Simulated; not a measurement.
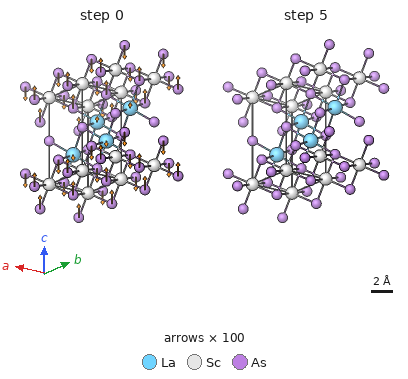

The structure of crystalline La2ScAs3 (built on the K2NaCl3-164 type type) before (left) and after (right) a relaxation, at one scale. The orange arrows give the displacements (the part carried along by the change of the cell is left out), 100 times their true length.

The picture is a ball-and-stick view of the cell of the calculation, repeated 1 × 2 × 1 with one cell outlined, seen from a free direction.

Level of theory: DFT, PBEsol, plane waves, PAW.

Input
```yaml
crystal:
  lattice:
    - [4.09136632, 0.0, 0.0]
    - [-2.04568316, 3.54322717, 0.0]
    - [0.0, 0.0, 10.11903996]
  atoms:
    - { symbol: La, position: [0.33333333, 0.66666667, 0.67902339] }
    - { symbol: La, position: [0.66666667, 0.33333333, 0.32097661] }
    - { symbol: Sc, position: [0.0, 0.0, 0.0] }
    - { symbol: As, position: [0.33333333, 0.66666667, 0.1429916] }
    - { symbol: As, position: [0.66666667, 0.33333333, 0.8570084] }
    - { symbol: As, position: [0.0, 0.0, 0.5] }
kpoints:
  mp_grid: { grid: [6, 6, 2] }
hamiltonian:
  xc: pbesol
scf:
  occupations: { method: fermi_dirac, width: 0.03 }
relax:
  f_tol: 0.01
  cell: {}
  max_steps: 120
```

Command:
```bash
dft run input.yaml --threads 2 --pin off --max-ram 2211MiB --backend cpu --events-out ev --progress --plain --runs-dir out
```

Q: Summarise the run.

A: The largest moves relative to the cell, 0.017 Å, are those of As4 and As5. As5 goes along +c. Largest moves by element: As 0.017 Å, La 0.007 Å. Sc stays in place. The drawn cell changes as follows: a = b 4.091 → 4.172 Å (+2.0 %), c unchanged at 10.119 Å; the volume changes by +4.0 %. Some distances before and after: La1–As5 2.970 → 3.014 Å, La1–As6 2.977 → 3.019 Å, Sc3–As4 2.770 → 2.802 Å. The space group stays P-3m1 (No. 164). The energy falls by 11.7 meV per atom in 3 accepted moves (5 points after the start). Largest force component: 0.17 eV/Å at the start, 0.00049 eV/Å at the end. The pressure goes from 3.35 to 0.00 GPa. The line search rejected the trial step at point 1 of the run, counted from 0. At 1 point the geometry stayed and the basis and grid were re-selected for the new cell (energy shift of 0.1 meV per atom at most each time).

Run time: the PBEsol relaxation behind this (6 atoms in its input) took 12 s on 2 threads of Intel Xeon 6975P-C (Granite Rapids), with a peak memory of 0.56 GiB. The host was shared with other jobs. The program was a development build.
